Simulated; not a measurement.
# SmO3: what a guessed cell relaxes into, part 2 of 3

Where does this trial cell of SmO3 go when cell and atoms are let free?

DFT PBE, scalar-relativistic, plane waves, PAW; 4f electrons in the core of a trivalent norm-conserving potential.

### Step 3. Coarse relaxation

Input file input.yaml:

```yaml
crystal:
  lattice:
    - [3.74607661, 0.0, 0.0]
    - [-1.8730383, 3.24419751, 0.0]
    - [0.0, 0.0, 4.84551694]
  atoms:
    - { symbol: Sm, position: [0.0, 0.0, 0.0] }
    - { symbol: O, position: [0.5, 0.0, 0.5] }
    - { symbol: O, position: [0.0, 0.5, 0.5] }
    - { symbol: O, position: [0.5, 0.5, 0.5] }
basis:
  ecutwfc: 690
kpoints:
  mp_grid: { grid: [6, 6, 4] }
hamiltonian:
  xc: pbe
  pseudopotentials:
    kind: paw
    paw: { Sm: "pseudopotentials/pbe/nc/lanthanide_3plus/Sm.nc.paw" }
scf:
  occupations: { method: gaussian, width: 0.1 }
  lower_state_search: "off"
output:
  forces: true
  stress: true
  eigenvalues: true
relax:
  adjacent_minimum: "off"
  f_tol: 0.04
  max_steps: 70
  cell: { stress_tol: 0.4 }
```

Run with:

```bash
dft run input.yaml --threads 1 --pin off --max-ram 2560MiB --backend cpu --events-out ev --progress --plain --runs-dir out
```

Log:

```text
Warning: RAYON_NUM_THREADS=1 ignored (pool sized by the plan → 1); use --threads N
Sm: read from a norm-conserving record beside PAW files; such a site has no one-centre terms, and under a hybrid no exact exchange with its core (scaled_semilocal), whatever hamiltonian.pseudopotentials.frozen_core_exchange says
Engine: dft, x86_64-unknown-linux-gnu
Pseudopotentials: kind: paw
Pseudopotential: Sm, nc, valence charge 11, recommended cutoff 680.284656 eV (normal), <dir>
Pseudopotential: O, paw, valence charge 6, recommended cutoff 420 eV (normal), O.paw
Functional definition: PBE
  parameter kappa = 0.804
  parameter beta = 0.06672455060314922
  exchange = pbe_x(kappa = kappa, mu = beta*pi^2/3)
  correlation = pbe_c(beta = beta)
Crystal: 4 atoms, lattice volume = 58.888 Å³
Basis set: ecut = 690 eV, 2397 PW (Γ), exchange–correlation on 72×72×90 points (8 copies of the dense FFT grid, shifted against one another)
Bands: 19, of which v1, the nominal top of the filled ones, is band 15 counted from 1 (14 counted from 0)
Symmetry: 24 space group operations
Space group: P6/mmm (ITA 191), of the structure as read, at distance tolerance 3.9e-5 Å
k-points: 21 of 144
Non-local potential: Sm, projectors of the file, l = 0: 2, l = 1: 2, l = 2: 2, l = 3: 1
Non-local potential: O, projectors of the file, l = 0: 2, l = 1: 2, l = 2: 1
PAW form: soft (Blöchl's): semilocal exchange-correlation on the pseudo side does not see the compensation charge
PAW one-centre angular grid: O, 110 points (default); XC on 64 Gauss nodes
Initial density: superposition of atomic densities (chi_scale 0.1, normalization cell, long waves kept (reshape's long-wave potential 0.06 eV rms))
Initial wavefunctions: pseudopotential atomic-orbital guess
Functional: x = pbe(κ = 0.804, μ = 0.2195149727645171), c = pbe(β = 0.06672455060314922)
SCF iter   1: F=—  HF=-2795.869159 eV  |F-HF|=—  |Δ(HF+E_count)|=         —  Δρ=3.02e-1  dr2=1.34e2  ethr=3.10e-3  ⟨swp⟩=6.0  Hψ=1850  notcnv=0
preconditioner: auto → Kerker (q_TF=auto, 2.424 Å⁻¹)  [metal: Δε(μ)=0.050 eV  Ē_g=7.605 eV  σ=0.100 eV  W_gap=0.28  n_scr=20 (ndim 8)  ℏωp=22.2 eV  f_vac=0.000  D(μ)=2.34/eV (n_scr^D=22)]
SCF iter   2: F=—  HF=-2785.189401 eV  |F-HF|=—  |Δ(HF+E_count)|=    1.07e1  Δρ=7.66e-2  dr2=6.52e0  ethr=3.10e-3  ⟨swp⟩=3.2  Hψ=1121  notcnv=0  defer=4
preconditioner: auto → Resta (q_TF=auto, 2.424 Å⁻¹)  ε∞=5.1  [insulator: Δε(μ)=0.242 eV  Ē_g=12.480 eV  σ=0.100 eV  W_gap=0.85  n_scr=20 (ndim 8)  ℏωp=25.1 eV  f_vac=0.000  D(μ)=0.74/eV (n_scr^D=2)  ε∞_Penn≈5.1]
SCF iter   3: F=—  HF=-2784.198510 eV  |F-HF|=—  |Δ(HF+E_count)|=   9.91e-1  Δρ=2.87e-2  dr2=1.25e0  ethr=3.10e-3  ⟨swp⟩=2.3  Hψ=791  notcnv=0  defer=9
SCF iter   4: F=—  HF=-2784.103201 eV  |F-HF|=—  |Δ(HF+E_count)|=   9.53e-2  Δρ=3.07e-2  dr2=9.04e-1  ethr=3.10e-3  ⟨swp⟩=2.2  Hψ=680  notcnv=0  defer=6
SCF iter   5: F=—  HF=-2784.047024 eV  |F-HF|=—  |Δ(HF+E_count)|=   5.62e-2  Δρ=6.66e-3  dr2=3.51e-2  ethr=3.10e-3  ⟨swp⟩=1.6  Hψ=493  notcnv=0  defer=6
SCF iter   6: F=—  HF=-2784.048402 eV  |F-HF|=—  |Δ(HF+E_count)|=   1.38e-3  Δρ=9.40e-3  dr2=9.20e-2  ethr=1.21e-4  ⟨swp⟩=2.0  Hψ=521  notcnv=0  defer=6
SCF iter   7: F=—  HF=-2784.042793 eV  |F-HF|=—  |Δ(HF+E_count)|=   5.61e-3  Δρ=4.72e-3  dr2=2.29e-2  ethr=1.21e-4  ⟨swp⟩=1.1  Hψ=396  notcnv=0  defer=6
SCF iter   8: F=—  HF=-2784.040869 eV  |F-HF|=—  |Δ(HF+E_count)|=   1.92e-3  Δρ=1.50e-3  dr2=2.11e-3  ethr=7.90e-5  ⟨swp⟩=1.2  Hψ=414  notcnv=0  defer=6
SCF iter   9: F=—  HF=-2784.040705 eV  |F-HF|=—  |Δ(HF+E_count)|=   1.64e-4  Δρ=9.06e-4  dr2=8.72e-4  ethr=7.29e-6  ⟨swp⟩=1.8  Hψ=441  notcnv=0  defer=6
SCF iter  10: F=—  HF=-2784.040644 eV  |F-HF|=—  |Δ(HF+E_count)|=   6.08e-5  Δρ=9.61e-5  dr2=9.73e-6  ethr=3.01e-6  ⟨swp⟩=1.2  Hψ=397  notcnv=0  defer=6
SCF iter  11: F=—  HF=-2784.040660 eV  |F-HF|=—  |Δ(HF+E_count)|=   1.62e-5  Δρ=1.44e-5  dr2=1.81e-7  ethr=3.36e-8  ⟨swp⟩=2.0  Hψ=505  notcnv=0  defer=6
SCF iter  12: F=-2784.040660 eV  HF=-2784.040660 eV  |F-HF|=1.22e-10  |Δ(HF+E_count)|=   8.04e-9  Δρ=1.83e-6  dr2=1.38e-9  ethr=3.45e-10  ⟨swp⟩=7.7  Hψ=2029  notcnv=0
SCF 1 converged in 12 iterations: F = -2784.040660 eV  dr2 = 1.38e-9
relax step   1: F+E_penalty+E_count = -2784.04066036 eV  Δ(F+E_penalty+E_count) = +0.000e0 eV  max|allowed force component| = 7.133e-30 eV/Å  Δτ_max = 0.0000 Å  P = -2.752 GPa  Ω = 58.888 Å³  (12 SCF iters, dr2 threshold 1.00e-7 eV, accepted)
Crystal: 4 atoms, lattice volume = 57.356 Å³
Basis set: ecut = 690 eV, 2329 PW (Γ), exchange–correlation on 72×72×90 points (8 copies of the dense FFT grid, shifted against one another)
Initial density: handed on by an earlier stage of this run
Initial wavefunctions: those handed on with the density
SCF iter   1: F=—  HF=-2784.900783 eV  |F-HF|=—  |Δ(HF+E_count)|=         —  Δρ=3.72e-2  dr2=1.78e0  ethr=3.10e-3  ⟨swp⟩=7.0  Hψ=2061  notcnv=0
preconditioner: auto → Kerker (q_TF=auto, 2.435 Å⁻¹)  [metal: Δε(μ)=0.102 eV  Ē_g=12.780 eV  σ=0.100 eV  W_gap=0.49  n_scr=20 (ndim 8)  ℏωp=25.5 eV  f_vac=0.000  D(μ)=4.45/eV (n_scr^D=52)]
SCF iter   2: F=—  HF=-2784.777058 eV  |F-HF|=—  |Δ(HF+E_count)|=   1.24e-1  Δρ=8.07e-3  dr2=2.35e-2  ethr=3.10e-3  ⟨swp⟩=1.3  Hψ=573  notcnv=0
preconditioner: auto → Resta (q_TF=auto, 2.435 Å⁻¹)  ε∞=5.0  [insulator: Δε(μ)=0.099 eV  Ē_g=12.748 eV  σ=0.100 eV  W_gap=0.52  n_scr=20 (ndim 8)  ℏωp=25.5 eV  f_vac=0.000  D(μ)=5.28/eV (n_scr^D=70)  ε∞_Penn≈5.0]
SCF iter   3: F=—  HF=-2784.768877 eV  |F-HF|=—  |Δ(HF+E_count)|=   8.18e-3  Δρ=3.95e-3  dr2=7.69e-3  ethr=8.09e-5  ⟨swp⟩=2.2  Hψ=533  notcnv=0  defer=7
SCF iter   4: F=—  HF=-2784.766560 eV  |F-HF|=—  |Δ(HF+E_count)|=   2.32e-3  Δρ=7.74e-4  dr2=5.93e-4  ethr=2.65e-5  ⟨swp⟩=2.4  Hψ=639  notcnv=0  defer=7
SCF iter   5: F=—  HF=-2784.766535 eV  |F-HF|=—  |Δ(HF+E_count)|=   2.54e-5  Δρ=1.22e-4  dr2=7.30e-6  ethr=2.04e-6  ⟨swp⟩=1.5  Hψ=439  notcnv=0  defer=7
SCF iter   6: F=—  HF=-2784.766539 eV  |F-HF|=—  |Δ(HF+E_count)|=   3.77e-6  Δρ=3.46e-5  dr2=1.51e-6  ethr=1.38e-9  ⟨swp⟩=9.5  Hψ=2330  notcnv=0
SCF iter   7: F=-2784.766539 eV  HF=-2784.766539 eV  |F-HF|=1.56e-7  |Δ(HF+E_count)|=   2.27e-7  Δρ=1.38e-5  dr2=2.07e-7  ethr=1.38e-9  ⟨swp⟩=5.0  Hψ=1493  notcnv=0
SCF 2 converged in 7 iterations: F = -2784.766539 eV  dr2 = 2.07e-7
relax step   2: F+E_penalty+E_count = -2784.76653891 eV  Δ(F+E_penalty+E_count) = -7.259e-1 eV  max|allowed force component| = 2.353e-29 eV/Å  Δτ_max = 0.0000 Å  P = -3.462 GPa  Ω = 57.356 Å³  energy of the carried Pulay correction = +3.839e-5 eV  (7 SCF iters, dr2 threshold 4.00e-7 eV, accepted)
Crystal: 4 atoms, lattice volume = 55.698 Å³
Basis set: ecut = 690 eV, 2305 PW (Γ), exchange–correlation on 72×72×90 points (8 copies of the dense FFT grid, shifted against one another)
SCF iter   1: F=—  HF=-2785.793643 eV  |F-HF|=—  |Δ(HF+E_count)|=         —  Δρ=2.99e-2  dr2=1.07e0  ethr=3.10e-3  ⟨swp⟩=6.7  Hψ=2067  notcnv=0
preconditioner: auto → Kerker (q_TF=auto, 2.447 Å⁻¹)  [metal: Δε(μ)=0.112 eV  Ē_g=12.896 eV  σ=0.100 eV  W_gap=0.45  n_scr=20 (ndim 8)  ℏωp=25.9 eV  f_vac=0.000  D(μ)=2.46/eV (n_scr^D=20)]
SCF iter   2: F=—  HF=-2785.664410 eV  |F-HF|=—  |Δ(HF+E_count)|=   1.29e-1  Δρ=1.17e-2  dr2=1.94e-1  ethr=3.10e-3  ⟨swp⟩=1.5  Hψ=597  notcnv=0
preconditioner: auto → Resta (q_TF=auto, 2.447 Å⁻¹)  ε∞=5.1  [insulator: Δε(μ)=0.105 eV  Ē_g=12.796 eV  σ=0.100 eV  W_gap=0.54  n_scr=20 (ndim 8)  ℏωp=25.9 eV  f_vac=0.000  D(μ)=4.11/eV (n_scr^D=52)  ε∞_Penn≈5.1]
SCF iter   3: F=—  HF=-2785.645164 eV  |F-HF|=—  |Δ(HF+E_count)|=   1.92e-2  Δρ=1.12e-2  dr2=9.31e-2  ethr=6.67e-4  ⟨swp⟩=2.0  Hψ=544  notcnv=0  defer=8
SCF iter   4: F=—  HF=-2785.638741 eV  |F-HF|=—  |Δ(HF+E_count)|=   6.42e-3  Δρ=3.94e-3  dr2=2.15e-2  ethr=3.21e-4  ⟨swp⟩=1.5  Hψ=492  notcnv=0  defer=3
SCF iter   5: F=—  HF=-2785.637144 eV  |F-HF|=—  |Δ(HF+E_count)|=   1.60e-3  Δρ=2.03e-3  dr2=5.89e-3  ethr=7.40e-5  ⟨swp⟩=1.3  Hψ=407  notcnv=0  defer=3
SCF iter   6: F=—  HF=-2785.636522 eV  |F-HF|=—  |Δ(HF+E_count)|=   6.22e-4  Δρ=6.02e-4  dr2=5.64e-4  ethr=2.03e-5  ⟨swp⟩=1.4  Hψ=403  notcnv=0  defer=4
SCF iter   7: F=—  HF=-2785.636456 eV  |F-HF|=—  |Δ(HF+E_count)|=   6.67e-5  Δρ=7.64e-5  dr2=9.28e-6  ethr=1.94e-6  ⟨swp⟩=1.6  Hψ=432  notcnv=0  defer=4
SCF iter   8: F=—  HF=-2785.636452 eV  |F-HF|=—  |Δ(HF+E_count)|=   3.24e-6  Δρ=1.55e-5  dr2=1.81e-7  ethr=1.38e-9  ⟨swp⟩=7.1  Hψ=2417  notcnv=0
SCF iter   9: F=-2785.636452 eV  HF=-2785.636452 eV  |F-HF|=5.25e-8  |Δ(HF+E_count)|=   8.37e-9  Δρ=8.20e-6  dr2=6.03e-8  ethr=6.24e-10  ⟨swp⟩=3.0  Hψ=1308  notcnv=0
SCF 3 converged in 9 iterations: F = -2785.636452 eV  dr2 = 6.03e-8
relax step   3: F+E_penalty+E_count = -2785.63645223 eV  Δ(F+E_penalty+E_count) = -8.699e-1 eV  max|allowed force component| = 2.761e-30 eV/Å  Δτ_max = 0.0000 Å  P = -3.383 GPa  Ω = 55.698 Å³  energy of the carried Pulay correction = +8.741e-5 eV  (9 SCF iters, dr2 threshold 4.00e-7 eV, accepted)
[... from here on, the SCF cycles and remarks between the steps are left out ...]
relax step   4: F+E_penalty+E_count = -2786.69387088 eV  Δ(F+E_penalty+E_count) = -1.057e0 eV  max|allowed force component| = 4.536e-30 eV/Å  Δτ_max = 0.0000 Å  P = -3.642 GPa  Ω = 54.044 Å³  energy of the carried Pulay correction = +1.396e-4 eV  (7 SCF iters, dr2 threshold 4.00e-7 eV, accepted)
relax step   5: F+E_penalty+E_count = -2787.83645285 eV  Δ(F+E_penalty+E_count) = -1.143e0 eV  max|allowed force component| = 1.525e-29 eV/Å  Δτ_max = 0.0000 Å  P = -2.930 GPa  Ω = 52.240 Å³  energy of the carried Pulay correction = +2.048e-4 eV  (9 SCF iters, dr2 threshold 4.00e-7 eV, accepted)
relax step   6: F+E_penalty+E_count = -2788.93365105 eV  Δ(F+E_penalty+E_count) = -1.097e0 eV  max|allowed force component| = 9.861e-30 eV/Å  Δτ_max = 0.0000 Å  P = -3.420 GPa  Ω = 50.508 Å³  energy of the carried Pulay correction = +2.691e-4 eV  (6 SCF iters, dr2 threshold 4.00e-7 eV, accepted)
relax step   7: F+E_penalty+E_count = -2789.69542841 eV  Δ(F+E_penalty+E_count) = -7.618e-1 eV  max|allowed force component| = 2.367e-30 eV/Å  Δτ_max = 0.0000 Å  P = -1.346 GPa  Ω = 48.325 Å³  energy of the carried Pulay correction = +3.684e-4 eV  (6 SCF iters, dr2 threshold 4.00e-7 eV, accepted)
relax step   8: F+E_penalty+E_count = -2790.06558144 eV  Δ(F+E_penalty+E_count) = -3.702e-1 eV  max|allowed force component| = 1.052e-29 eV/Å  Δτ_max = 0.0000 Å  P = +2.437 GPa  Ω = 46.067 Å³  energy of the carried Pulay correction = +4.789e-4 eV  (6 SCF iters, dr2 threshold 4.00e-7 eV, accepted)
relax step   9: F+E_penalty+E_count = -2790.08555381 eV  Δ(F+E_penalty+E_count) = -1.997e-2 eV  max|allowed force component| = 3.681e-30 eV/Å  Δτ_max = 0.0000 Å  P = +2.452 GPa  Ω = 45.794 Å³  energy of the carried Pulay correction = +4.865e-4 eV  (6 SCF iters, dr2 threshold 4.00e-7 eV, accepted)
relax step  10: F+E_penalty+E_count = -2790.09104572 eV  Δ(F+E_penalty+E_count) = -5.492e-3 eV  max|allowed force component| = 8.940e-30 eV/Å  Δτ_max = 0.0000 Å  P = +0.250 GPa  Ω = 46.451 Å³  energy of the carried Pulay correction = +4.410e-4 eV  (6 SCF iters, dr2 threshold 4.00e-7 eV, accepted)
relax step  11: F+E_penalty+E_count = -2790.09272763 eV  Δ(F+E_penalty+E_count) = -1.682e-3 eV  max|allowed force component| = 1.210e-29 eV/Å  Δτ_max = 0.0000 Å  P = +0.351 GPa  Ω = 46.451 Å³  stress off target by 4.25e-1 GPa  SCF on the basis re-selected at this cell (its energy is not comparable with the rows above)  (6 SCF iters)
relax step  12: F+E_penalty+E_count = -2790.09284673 eV  Δ(F+E_penalty+E_count) = -1.191e-4 eV  max|allowed force component| = 1.052e-29 eV/Å  Δτ_max = 0.0000 Å  P = +0.009 GPa  Ω = 46.556 Å³  energy of the carried Pulay correction = -4.190e-6 eV  (6 SCF iters, dr2 threshold 4.00e-7 eV, accepted)
iter 1 solved again at ethr=4.63e-8 eV; its pass at ethr=3.10e-3 eV (dr2=1.34e-5 eV) is discarded
SCF iter   1: F=—  HF=-2790.092857 eV  |F-HF|=—  |Δ(HF+E_count)|=         —  Δρ=2.03e-5  dr2=2.56e-9  ethr=4.63e-8  ⟨swp⟩=6.0  Hψ=3541  notcnv=0
preconditioner: auto → none  [insulator: Δε(μ)=0.106 eV  Ē_g=13.792 eV  σ=0.100 eV  W_gap=0.54  n_scr=8 (ndim 8)  ℏωp=28.3 eV  f_vac=0.002  D(μ)=1.19/eV (n_scr^D=8)  ε∞_Penn≈5.2]
SCF iter   2: F=—  HF=-2790.092849 eV  |F-HF|=—  |Δ(HF+E_count)|=   8.18e-6  Δρ=1.02e-5  dr2=7.31e-10  ethr=8.84e-12  ⟨swp⟩=3.8  Hψ=1017  notcnv=0
iter 3 did not close the SCF: its close was put off for the readings that it lacked (scf_convergence_deferred on its scf_iter line)
SCF iter   3: F=-2790.092850 eV  HF=-2790.092850 eV  |F-HF|=1.45e-8  |Δ(HF+E_count)|=   7.37e-7  Δρ=1.64e-6  dr2=2.82e-10  ethr=2.52e-12  ⟨swp⟩=2.3  Hψ=648  notcnv=0
iter 4 did not close the SCF: its close was put off for the readings that it lacked (scf_convergence_deferred on its scf_iter line)
SCF iter   4: F=-2790.092850 eV  HF=-2790.092850 eV  |F-HF|=3.50e-11  |Δ(HF+E_count)|=   1.47e-8  Δρ=1.83e-7  dr2=6.55e-12  ethr=1.00e-12  ⟨swp⟩=2.1  Hψ=553  notcnv=0
iter 5 did not close the SCF: its close was put off for the readings that it lacked (scf_convergence_deferred on its scf_iter line)
SCF iter   5: F=-2790.092850 eV  HF=-2790.092850 eV  |F-HF|=0.00e0  |Δ(HF+E_count)|=  3.68e-11  Δρ=7.48e-8  dr2=1.25e-12  ethr=1.00e-12  ⟨swp⟩=1.3  Hψ=409  notcnv=0
iter 6 did not close the SCF: its close was put off for the readings that it lacked (scf_convergence_deferred on its scf_iter line)
SCF iter   6: F=-2790.092850 eV  HF=-2790.092850 eV  |F-HF|=9.09e-13  |Δ(HF+E_count)|=  1.36e-12  Δρ=1.54e-8  dr2=3.83e-14  ethr=1.00e-12  ⟨swp⟩=1.5  Hψ=417  notcnv=0
SCF iter   7: F=-2790.092850 eV  HF=-2790.092850 eV  |F-HF|=1.36e-12  |Δ(HF+E_count)|=  1.82e-12  Δρ=3.74e-9  dr2=2.28e-15  ethr=1.00e-12  ⟨swp⟩=3.0  Hψ=1248  notcnv=0
SCF 13 converged in 7 iterations: F = -2790.092850 eV  dr2 = 2.28e-15
relax step  13: F+E_penalty+E_count = -2790.09285001 eV  Δ(F+E_penalty+E_count) = -3.283e-6 eV  max|allowed force component| = 1.131e-29 eV/Å  Δτ_max = 0.0000 Å  P = +0.010 GPa  Ω = 46.556 Å³  stress off target by 1.39e-2 GPa  SCF on the basis re-selected at this cell (its energy is not comparable with the rows above)  (7 SCF iters)
basis re-selected at this cell: Δ(F+E_penalty+E_count) = -3.283e-6 eV, ΔP = +0.000 GPa vs the last step (what re-selecting the basis moved, of the pressure what is left beyond the Pulay correction that the steps carried, after the strain that the cell walked since its last selection, with what the two solves' SCF thresholds leave and, on support functions, any second-order correction that the steps lacked; it is no measure of the basis error at this ecutwfc). This SCF's stress stands 1.39e-2 GPa from its target on what of the cell is left free (relax.cell.stress_tol is 4.00e-1 GPa) and its largest allowed force component is 1.13e-29 eV/Å (relax.f_tol is 4.00e-2 eV/Å): within both
SCF converged after 7 iterations
Free energy (F): -2790.092850 eV
Harris-Foulkes:  -2790.092850 eV  (|F-HF|=1.36e-12)
Internal energy: -2790.086911 eV  (E = F + TS)
E sigma→0 (E₀):  -2790.089880 eV
Entropy (-TS):   -0.005939 eV (-1.485 meV/atom)
Fermi energy:    11.025639 eV
--- Per-component energies (eV) ---
  E_band       = -41.925821
  E_kinetic    = 773.575676
  E_local      = -1190.924681  (includes V_loc(G=0)·N_el)
  E_nonlocal   = 178.433861
  E_hartree    = 383.875746
  E_xc         = -492.012142
  E_vxc        = -467.941450  (∫ρ·V_xc dr)
  E_paw        = -470.575501  (= ΣΔE_a)
  E_vpaw       = -102.821475  (= ΣTr[D̂ρ^β])
  E_aug_tail   = 0.000756  (compensation charges beyond the density's cutoff)
  E_ewald      = -1972.460626
  E_smearing   = -0.005939  (= −TS)
  E_closure    = -0.000000  (closes the sum)
  Σ components = -2790.092850   (vs F -2790.092850, Δ=0.00e0)
--- Forces (eV/Å), atoms counted from 1 ---
  atom   1  Sm     0.00000000     0.00000000     0.00000000
  atom   2  O     -0.00000000     0.00000000     0.00000000
  atom   3  O      0.00000000     0.00000000     0.00000000
  atom   4  O      0.00000000    -0.00000000     0.00000000
  max |Σ_I F_I| component: 5.26e-30 eV/Å
--- Stress (GPa, compression-positive) ---
        0.007513       0.000000      -0.000000
       -0.000000       0.007513      -0.000000
       -0.000000      -0.000000       0.013906
  P = ⅓ Tr σ = 0.0096 GPa (0.096 kbar)
--- Band table (eV; the first three rows and the last of 21) ---
  k-point 0: bands = ["-29.9548", "-9.2681", "-9.2014", "-9.2014", "-8.7798", "-5.3338", "-5.3338", "3.7462", "6.1473", "6.1473", "7.4043", "9.7071", "9.7071", "10.7739", "11.5285", "12.9223", "12.9223", "15.4125", "15.4125"]
  k-point 1: bands = ["-29.8731", "-10.5852", "-9.0648", "-9.0648", "-7.9099", "-5.2208", "-5.2208", "3.8771", "5.3210", "5.3210", "5.9113", "8.6838", "8.6838", "11.5581", "12.8395", "12.8395", "13.5480", "16.6324", "16.6324"]
  k-point 2: bands = ["-29.7895", "-11.3703", "-8.9211", "-8.9211", "-7.5040", "-5.1029", "-5.1029", "4.0139", "4.5767", "4.5767", "4.7869", "7.8817", "7.8817", "11.5880", "12.8059", "12.8059", "17.4210", "17.6677", "17.6677"]
  k-point 20: bands = ["-29.7763", "-10.4714", "-9.0961", "-9.0961", "-7.6020", "-7.6020", "-4.9276", "6.7960", "6.7960", "7.0275", "7.0275", "7.3337", "8.4426", "9.5667", "9.5667", "11.6708", "16.0795", "16.0795", "16.2008"]
--- Relaxed structure (11 steps of the walk, 11 accepted, 2 SCFs on fresh bases) ---
  F+E_penalty+E_count = -2790.09285001 eV   max|allowed force component| = 1.131e-29 eV/Å   (the final SCF, on the basis selected at the relaxed cell)
  cell:  # Å, volume = 46.5559 Å³
    - [4.126936278376745, -3.180244238810655e-9, 0.0]
    - [-2.0634681364342007, 3.5740316584639915, 0.0]
    - [0.0, 0.0, 3.1563760984576636]
  atoms:
    - { symbol: Sm, position: [-4.5512124448932247e-35, -2.741203819699299e-35, 0.0] }
    - { symbol: O, position: [0.5, 0.0, 0.5] }
    - { symbol: O, position: [2.7755575615628914e-17, 0.4999999999999999, 0.5] }
    - { symbol: O, position: [0.5, 0.49999999999999994, 0.5] }
```

Wall time 17 s (1 thread of AMD EPYC 9R45 (Zen 5), shared host); peak memory 0.38 GiB.

Relaxation path:

| step | E - E(step 1) (eV/cell) | largest force component (eV/Å) | pressure (GPa) | volume (Å³) |
| --- | --- | --- | --- | --- |
| 1 | 0.0000 | 0.0000 | -2.75 | 58.89 |
| 2 | -0.7259 | 0.0000 | -3.46 | 57.36 |
| 3 | -1.5958 | 0.0000 | -3.38 | 55.70 |
| 4 | -2.6532 | 0.0000 | -3.64 | 54.04 |
| 5 | -3.7958 | 0.0000 | -2.93 | 52.24 |
| 6 | -4.8930 | 0.0000 | -3.42 | 50.51 |
| 7 | -5.6548 | 0.0000 | -1.35 | 48.32 |
| 8 | -6.0249 | 0.0000 | 2.44 | 46.07 |
| 9 | -6.0449 | 0.0000 | 2.45 | 45.79 |
| 10 | -6.0504 | 0.0000 | 0.25 | 46.45 |
| 11 | -6.0521 | 0.0000 | 0.35 | 46.45 |
| 12 | -6.0522 | 0.0000 | 0.01 | 46.56 |
| 13 | -6.0522 | 0.0000 | 0.01 | 46.56 |

Step 1 is the start. Steps 11, 13 each repeat the geometry before them on a plane-wave basis chosen anew, so the energy can jump there without any move.

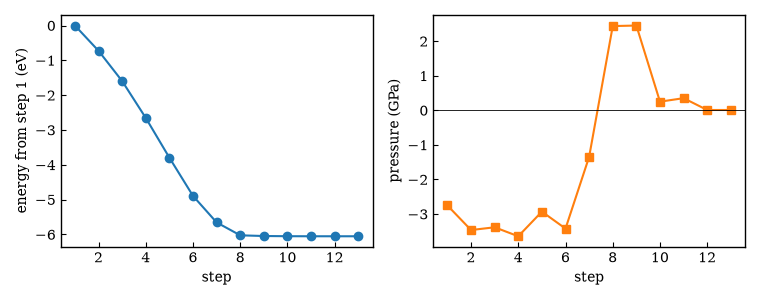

Energy and pressure along the relaxation.

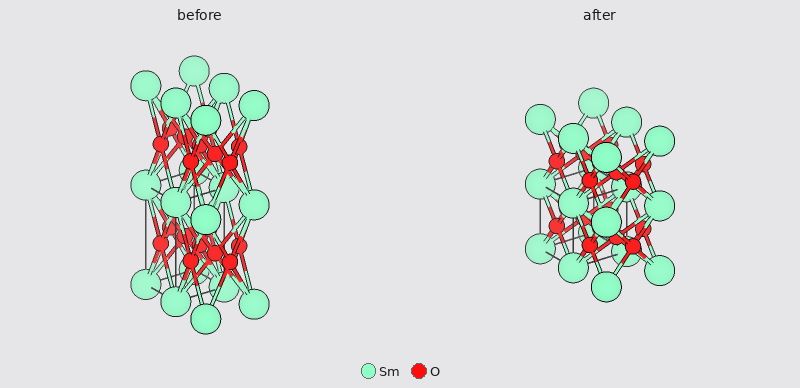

The structure before (left) and after (right) the relaxation, drawn at the same scale.

|  | before | after | change |
| --- | --- | --- | --- |
| a (Å) | 3.746 | 4.127 | +10.2 % |
| b (Å) | 3.746 | 4.127 | +10.2 % |
| c (Å) | 4.846 | 3.156 | -34.9 % |
| volume (Å³/atom) | 14.72 | 11.64 | -20.9 % |
| shortest distance (Å) | 1.873 | 2.063 | +10.2 % |
| space group (0.01 Å) | P6/mmm | P6/mmm | same |

The run keeps the 24 symmetry operations of the start, so it could not have lowered the symmetry.

[end of part 2 of 3]
